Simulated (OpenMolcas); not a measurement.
**SiH3 (silyl radical): a chain of runs**

Wanted: the energy (ROHF/6-31G), then a single-point energy (CASSCF(3,3)/6-31G), then a single-point energy (CASPT2(3,3)/6-31G), then the energy (SC-NEVPT2(3,3)/6-31G), then a single-point energy (MRCI(3,3)/6-31G) of SiH3 (silyl radical). 

Program for the calculation: OpenMolcas 26.06.

## Step 1: The structure to begin with

The species is SiH3 (4 atoms), meant as a doublet with charge 0. As SMILES, `[SiH3]`. The Si1–H4 distance was set to 1.858 Å, away from the relaxed value.

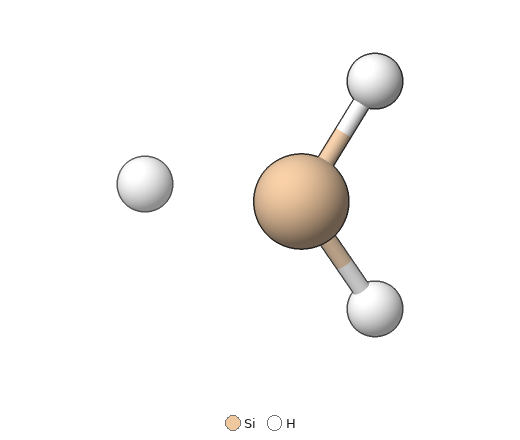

Viewed from a chosen angle; silicon light orange, hydrogen white.

## Step 2: The energy at ROHF/6-31G (run 1)

step1.input

```
&gateway
  baslib=$CurrDir
  coord
  4
  angstrom
  Si       0.524476      -0.224462       0.049986
  H        0.789846       0.467738       1.337916
  H        0.006656      -1.599212       0.274146
  H       -0.628890       0.763250      -1.019990
  basis=6-31G
  group=NoSym

&seward

&scf
  uhf
  spin=2
  scramble=0.25
  prorbitals=1 1

&rasscf
  fileorb=$Project.UnaOrb
  spin=2
  nactel=1 0 0
  inactive=8
  ras2=1
  outorbitals=Canonical
  orblisting=Nothing
```

The basis set 6-31G is read from a file made from the Basis Set Exchange's data (not shown).

Command:

```bash
$ export MOLCAS_MEM=1860
$ pymolcas step1.input > step1.log
```

What it wrote:

```text
--- Start Module: gateway ---
[...]
--- Stop Module: gateway /rc=_RC_ALL_IS_WELL_ ---
[...]
      Basis functions           19
[...]
--- Start Module: scf ---
[...]
       Convergence after  14 Iterations
[...]
::    Total SCF energy                               -290.5391120437
[...]
      Total spin, S                                     0.5034036645
[...]
--- Stop Module: scf /rc=_RC_ALL_IS_WELL_ ---
--- Start Module: rasscf ---
[...]
      Number of active orbitals                  1
[...]
      Spin quantum number                      0.5
[...]
      Active orbitals                            1
[...]
      Number of CSFs                             1
[...]
      Number of root(s) required                 1
[...]
      Convergence after  7 iterations
[...]
      printout of CI-coefficients larger than  0.05 for root  1
      energy=    -290.538315
      conf/sym  1     Coeff  Weight
             1  u   1.00000 1.00000
      Natural orbitals and occupation numbers for root  1
      sym 1:   1.000000
      ************************************************************************************************************************
      *                                                    Final results                                                     *
[...]
::    RASSCF root number  1 Total energy:   -290.53831524
[...]
      Total electronic charge=   17.000000
      Total            charge=   -0.000000
[...]
      Dipole Moment (debye):
      Origin of the operator (angstrom)=    0.4788   -0.2145    0.0644
                   X=  6.3297E-01               Y= -4.2449E-01               Z=  3.5874E-01           Total=  8.4234E-01
      Quadrupole Moment (debye*angstrom):
[...]
--- Stop Module: rasscf /rc=_RC_ALL_IS_WELL_ ---
[...]
```

Run time: 1.9 s. Hardware: 1 thread of Intel Xeon 6975P-C (Granite Rapids), shared host; peak memory 0.37 GiB.

## Step 3: The energy at CASSCF(3,3)/6-31G (run 2)

step2.input

```
>>> EXPORT MOLCAS_PRINT=2
&GATEWAY
BasLib=$CurrDir
Coord
4
angstrom
Si       0.524476      -0.224462       0.049986
H        0.789846       0.467738       1.337916
H        0.006656      -1.599212       0.274146
H       -0.628890       0.763250      -1.019990
Basis=6-31G
Group=NoSym
&SEWARD
&RASSCF
FileOrb=$CurrDir/step1.RasOrb
Spin=2
Nactel=3 0 0
Inactive=7
Ras2=3
OrbListing=Nothing
```

The basis set 6-31G is read from a file made from the Basis Set Exchange's data (not shown).

Command:

```bash
$ export MOLCAS_MEM=1860
$ pymolcas step2.input > step2.log
```

What it wrote:

```text
--- Start Module: gateway ---
[...]
--- Stop Module: gateway /rc=_RC_ALL_IS_WELL_ ---
--- Start Module: seward ---
[...]
      Basis functions           19
--- Stop Module: seward /rc=_RC_ALL_IS_WELL_ ---
--- Start Module: rasscf ---
[...]
      Number of active orbitals                  3
[...]
      Spin quantum number                      0.5
[...]
      Active orbitals                            3
[...]
      Number of CSFs                             8
[...]
      Number of root(s) required                 1
[...]
      Convergence after 11 iterations
[...]
      printout of CI-coefficients larger than  0.05 for root  1
      energy=    -290.561316
      conf/sym  111     Coeff  Weight
             1  2u0   0.98493 0.97008
             5  02u   0.05219 0.00272
             8  0u2   0.15553 0.02419
      Natural orbitals and occupation numbers for root  1
      sym 1:   1.943212   1.000763   0.056026
      ************************************************************************************************************************
      *                                                    Final results                                                     *
[...]
::    RASSCF root number  1 Total energy:   -290.56131563
[...]
      Total electronic charge=   17.000000
      Total            charge=   -0.000000
[...]
      Dipole Moment (debye):
      Origin of the operator (angstrom)=    0.4788   -0.2145    0.0644
                   X=  4.5219E-01               Y= -2.5457E-01               Z=  1.6168E-01           Total=  5.4353E-01
      Quadrupole Moment (debye*angstrom):
[...]
--- Stop Module: rasscf /rc=_RC_ALL_IS_WELL_ ---
[...]
```

Wall time 1.3 s (1 thread of Intel Xeon 6975P-C (Granite Rapids), shared host); peak memory 0.37 GiB.

## Step 4: A single-point energy at CASPT2(3,3)/6-31G (run 3)

step3.inp

```
* H3Si CASPT2

&GATEWAY
 BasLib=$CurrDir
 Coord
 4
 angstrom
 Si       0.524476      -0.224462       0.049986
 H        0.789846       0.467738       1.337916
 H        0.006656      -1.599212       0.274146
 H       -0.628890       0.763250      -1.019990
 Basis=6-31G
 Group=NoSym

&SEWARD

&RASSCF
 FileOrb=$CurrDir/step2.RasOrb
 Spin=2
 Nactel=3 0 0
 Inactive=7
 Ras2=3
 OrbListing=Nothing

&CASPT2
 Imaginary=0.1
 Frozen=5
```

The basis set 6-31G is read from a file made from the Basis Set Exchange's data (not shown).

Command:

```bash
$ export MOLCAS_MEM=1860
$ pymolcas step3.inp > step3.log
```

What it wrote:

```text
--- Start Module: gateway ---
[...]
--- Stop Module: gateway /rc=_RC_ALL_IS_WELL_ ---
[...]
      Basis functions           19
[...]
--- Start Module: rasscf ---
[...]
      Number of active orbitals                  3
[...]
      Spin quantum number                      0.5
[...]
      Active orbitals                            3
[...]
      Number of CSFs                             8
[...]
      Number of root(s) required                 1
[...]
      Convergence after  4 iterations
[...]
      printout of CI-coefficients larger than  0.05 for root  1
      energy=    -290.561316
      conf/sym  111     Coeff  Weight
             1  2u0   0.98493 0.97008
             5  02u   0.05219 0.00272
             8  0u2   0.15553 0.02419
      Natural orbitals and occupation numbers for root  1
      sym 1:   1.943212   1.000763   0.056026
      ************************************************************************************************************************
      *                                                    Final results                                                     *
[...]
::    RASSCF root number  1 Total energy:   -290.56131563
[...]
      Total electronic charge=   17.000000
      Total            charge=   -0.000000
[...]
      Dipole Moment (debye):
      Origin of the operator (angstrom)=    0.4788   -0.2145    0.0644
                   X=  4.5218E-01               Y= -2.5456E-01               Z=  1.6168E-01           Total=  5.4351E-01
      Quadrupole Moment (debye*angstrom):
[...]
--- Stop Module: rasscf /rc=_RC_ALL_IS_WELL_ ---
--- Start Module: caspt2 ---
[...]
      E2 (Variational):          -0.0384079838
      Total energy:            -290.5997236186
[...]
      Reference weight:           0.98008
[...]
::    CASPT2 Root  1     Total energy:   -290.59972362
[...]
--- Stop Module: caspt2 /rc=_RC_ALL_IS_WELL_ ---
[...]
```

Wall time 1.3 s (1 thread of Intel Xeon 6975P-C (Granite Rapids), shared host); peak memory 0.37 GiB.

## Step 5: The energy at SC-NEVPT2(3,3)/6-31G (run 4)

step4.input

```
&GATEWAY
  BasLib=$CurrDir
  Coord
  4
  angstrom
  Si       0.524476      -0.224462       0.049986
  H        0.789846       0.467738       1.337916
  H        0.006656      -1.599212       0.274146
  H       -0.628890       0.763250      -1.019990
  Basis=6-31G
  Group=NoSym

&SEWARD

&RASSCF
  FileOrb=$CurrDir/step2.RasOrb
  Spin=2
  Nactel=3 0 0
  Inactive=7
  Ras2=3
  OrbListing=Nothing

&CASPT2
  SC-NEVPT2
  Frozen=5
```

The basis set 6-31G is read from a file made from the Basis Set Exchange's data (not shown).

Command:

```bash
$ export MOLCAS_MEM=1860
$ pymolcas step4.input > step4.log
```

What it wrote:

```text
--- Start Module: gateway ---
[...]
--- Stop Module: gateway /rc=_RC_ALL_IS_WELL_ ---
[...]
      Basis functions           19
[...]
--- Start Module: rasscf ---
[...]
      Number of active orbitals                  3
[...]
      Spin quantum number                      0.5
[...]
      Active orbitals                            3
[...]
      Number of CSFs                             8
[...]
      Number of root(s) required                 1
[...]
      Convergence after  4 iterations
[...]
      printout of CI-coefficients larger than  0.05 for root  1
      energy=    -290.561316
      conf/sym  111     Coeff  Weight
             1  2u0   0.98493 0.97008
             5  02u   0.05219 0.00272
             8  0u2   0.15553 0.02419
      Natural orbitals and occupation numbers for root  1
      sym 1:   1.943212   1.000763   0.056026
      ************************************************************************************************************************
      *                                                    Final results                                                     *
[...]
::    RASSCF root number  1 Total energy:   -290.56131563
[...]
      Total electronic charge=   17.000000
      Total            charge=   -0.000000
[...]
      Dipole Moment (debye):
      Origin of the operator (angstrom)=    0.4788   -0.2145    0.0644
                   X=  4.5218E-01               Y= -2.5456E-01               Z=  1.6168E-01           Total=  5.4351E-01
      Quadrupole Moment (debye*angstrom):
[...]
--- Stop Module: rasscf /rc=_RC_ALL_IS_WELL_ ---
--- Start Module: caspt2 ---
[...]
      E2 (Variational):          -0.0378728114
[...]
      E2 (Variational):          -0.0377576924
      Total energy:            -290.5990733271
[...]
      Reference weight:           0.98048
[...]
::    SC-NEVPT2 Root  1     Total energy:   -290.59907333
[...]
```

Wall time 1.2 s (1 thread of Intel Xeon 6975P-C (Granite Rapids), shared host); peak memory 0.37 GiB.

## Step 6: The energy at MRCI(3,3)/6-31G (run 5)

step5.input

```
* H3Si MRCI
>>> EXPORT MOLCAS_PRINT=2

&GATEWAY
  BasLib=$CurrDir
  Coord
  4
  angstrom
  Si       0.524476      -0.224462       0.049986
  H        0.789846       0.467738       1.337916
  H        0.006656      -1.599212       0.274146
  H       -0.628890       0.763250      -1.019990
  Basis=6-31G
  Group=NoSym

&SEWARD

&RASSCF
  FileOrb=$CurrDir/step2.RasOrb
  Spin=2
  Nactel=3 0 0
  Inactive=7
  Ras2=3
  OrbListing=Nothing

&MOTRA
  LumOrb
  Frozen=5

&GUGA
  Electrons=7
  Spin=2
  Inactive=2
  Active=3
  CIAll=1

&MRCI
  SDCI
```

The basis set 6-31G is read from a file made from the Basis Set Exchange's data (not shown).

Command:

```bash
$ export MOLCAS_MEM=1860
$ pymolcas step5.input > step5.log
```

What it wrote:

```text
--- Start Module: gateway ---
[...]
--- Stop Module: gateway /rc=_RC_ALL_IS_WELL_ ---
[...]
      Basis functions           19
[...]
      Number of active orbitals                  3
[...]
      Spin quantum number                      0.5
[...]
      Active orbitals                            3
[...]
      Number of CSFs                             8
[...]
      Number of root(s) required                 1
[...]
      Convergence after  4 iterations
[...]
      printout of CI-coefficients larger than  0.05 for root  1
      energy=    -290.561316
      conf/sym  111     Coeff  Weight
             1  2u0   0.98493 0.97008
             5  02u   0.05219 0.00272
             8  0u2   0.15553 0.02419
      Natural orbitals and occupation numbers for root  1
      sym 1:   1.943212   1.000763   0.056026
      ************************************************************************************************************************
      *                                                    Final results                                                     *
[...]
::    RASSCF root number  1 Total energy:   -290.56131563
[...]
      Dipole Moment (debye):
      Origin of the operator (angstrom)=    0.4788   -0.2145    0.0644
                   X=  4.5218E-01               Y= -2.5456E-01               Z=  1.6168E-01           Total=  5.4351E-01
      Quadrupole Moment (debye*angstrom):
[...]
--- Start Module: guga ---
[...]
       (But an ACPF correction will be computed)
       USE THE DEFAULT ACPF G-VALUE GFAC=  0.28571428571428570
[...]
                      CI ENERGY:  -290.61413630
[...]
                ACPF CORRECTION:    -0.00156525
[...]
      Total electronic charge=   17.000000
      Total            charge=   -0.000000
[...]
     ACPF CORRECTION:     -0.00156525
[...]
  CI State   1     Total energy:   -290.61413630     QDav:     -0.00221763     QACPF:     -0.00156525
[...]
```

Run time: 1.4 s. Hardware: 1 thread of Intel Xeon 6975P-C (Granite Rapids), shared host; peak memory 0.37 GiB.

## Step 7: Outcome

```
                                                   quantity          value
                            run 1, ROHF/6-31G: total energy  -290.53832 Eh
                           run 1, ROHF/6-31G: dipole moment         0.84 D
                     run 2, CASSCF(3,3)/6-31G: total energy  -290.56132 Eh
   run 2, CASSCF(3,3)/6-31G: dipole moment (CASSCF density)         0.54 D
                     run 3, CASPT2(3,3)/6-31G: total energy  -290.59972 Eh
   run 3, CASPT2(3,3)/6-31G: dipole moment (CASSCF density)         0.54 D
                  run 4, SC-NEVPT2(3,3)/6-31G: total energy  -290.59907 Eh
run 4, SC-NEVPT2(3,3)/6-31G: dipole moment (CASSCF density)         0.54 D
                       run 5, MRCI(3,3)/6-31G: total energy  -290.61414 Eh
     run 5, MRCI(3,3)/6-31G: dipole moment (CASSCF density)         0.54 D
```

In words: Mulliken charges (run 1, ROHF/6-31G) run from -0.17 on H2 to +0.48 on Si1; they depend strongly on the basis. Mulliken charges (run 2, CASSCF(3,3)/6-31G) run from -0.17 on H2 to +0.45 on Si1. Mulliken charges (run 3, CASPT2(3,3)/6-31G) of the CASSCF density run from -0.17 on H2 to +0.45 on Si1. Mulliken charges (run 5, MRCI(3,3)/6-31G) of the CASSCF density run from -0.17 on H2 to +0.45 on Si1.
